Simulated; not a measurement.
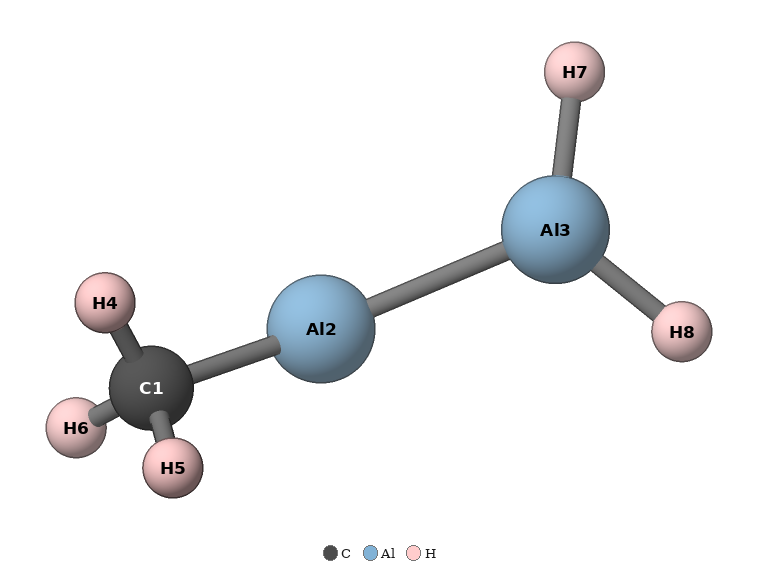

The atoms are numbered. State: neutral, doublet. The computed structure is the end point of a PBE0-D4/def2-TZVP optimisation. No frequency run is at hand to confirm it as a minimum.

List the bonds and their lengths.

```csv
bond,length (Å)
C1–Al2,1.959
C1–H4,1.095
C1–H5,1.095
C1–H6,1.092
Al2–Al3,2.505
Al3–H7,1.593
Al3–H8,1.593
```

Run time: a run of the PBE0-D4/def2-TZVP relaxation behind this (8 atoms in its input) took 1.8 min of wall time on 2 threads of Arm Neoverse V2. The host was shared, so the time is rough. The program was a development build.
